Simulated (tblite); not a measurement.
# Run report: C3H8Si, frequency calculation

- system: C3H8Si, SMILES C=[Si](C)C
- method: GFN2-xTB harmonic vibrations, gas phase (tblite 0.8.0)

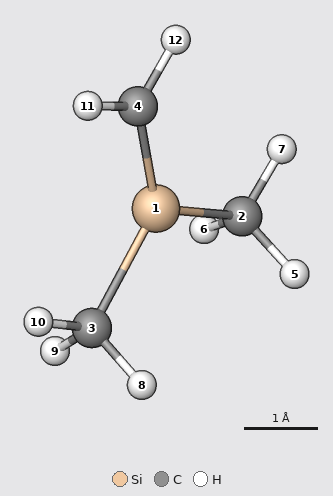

**Figure 1.** The input geometry (ball-and-stick view, seen at a tilt; atoms are numbered from 1 in the order of the input).

Input
```
{"job": {"kind": "ir", "xc": "GFN2-xTB", "basis": "xTB"}, "charge": 0, "multiplicity": 1}
Si    -1.485261     0.119287     0.133202
C     -1.721384    -0.974196    -1.395351
C     -1.409909    -0.955869     1.691067
C     -1.352497     1.866580     0.118304
H     -0.929801    -1.714892    -1.489264
H     -2.670799    -1.504976    -1.364842
H     -1.712879    -0.365630    -2.293829
H     -0.533339    -1.600363     1.691355
H     -2.287690    -1.591080     1.791442
H     -1.354674    -0.324798     2.572196
H     -1.219544     2.440067     1.018332
H     -1.397933     2.442984    -0.788570
```

The first line tells a small driver script what to run in tblite; the rest is the geometry in Å.

Machine: 1 CPU thread, shared host.

Launched with:
```bash
OMP_NUM_THREADS=1 python <driver script> task.json out
```

Output
```
mode    cm-1     km/mol
  1      64.9      0.00
  2      83.6      0.43
  3     170.3     25.93
  4     173.7     23.05
  5     186.1      1.95
  6     400.5      0.02
  7     464.6     20.23
  8     672.6     10.68
  9     735.4      0.50
 10     773.2     21.25
 11     781.4      0.02
 12     835.5     75.72
 13     836.1     56.99
 14     858.2    208.77
 15    1135.8    121.84
 16    1371.5     10.17
 17    1375.8      5.02
 18    1413.0     13.58
 19    1479.5      0.02
 20    1484.0      0.46
 21    1488.6      0.00
 22    1494.2      0.59
 23    3013.8      0.59
 24    3015.6     21.87
 25    3017.2     39.63
 26    3021.2     40.48
 27    3056.0     21.14
 28    3057.7     31.92
 29    3087.6     10.76
 30    3117.3     37.67
ZPE 255.192  H(298)-E 277.149  G(298)-E 177.058 kJ/mol  S 335.71 J/(mol K)
```

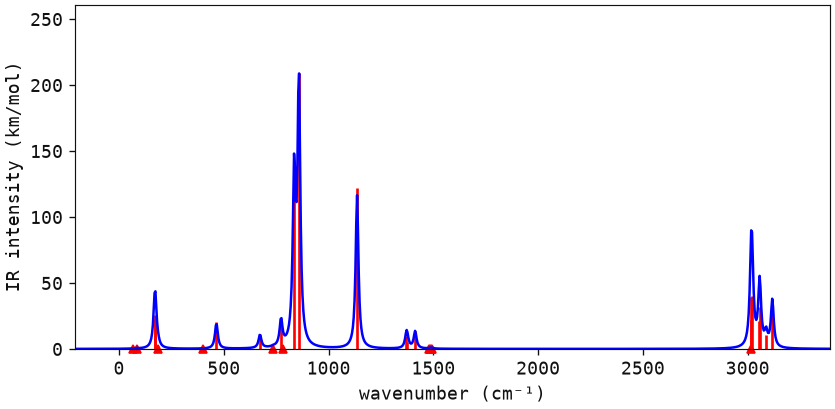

**Figure 2.** Harmonic infrared spectrum, unscaled: sticks (degenerate modes added up, dark ones marked on the axis) with a Lorentzian envelope of 16 cm⁻¹ full width, scaled to the tallest stick. 30 modes from 65 to 3117 cm⁻¹, none imaginary. The strongest line is at 858 cm⁻¹ (209 km/mol).

Summary

```tsv
quantity	value
outcome	converged
total energy	−330.5897 eV
zero-point energy	60.9920 kcal/mol
peak memory	0.37 GiB
```

The GFN2-xTB harmonic vibrations run behind this (12 atoms in its input) needed 0.46 s of wall time on one thread of Intel Xeon Platinum 8259CL. The machine was shared, so the time is rough.
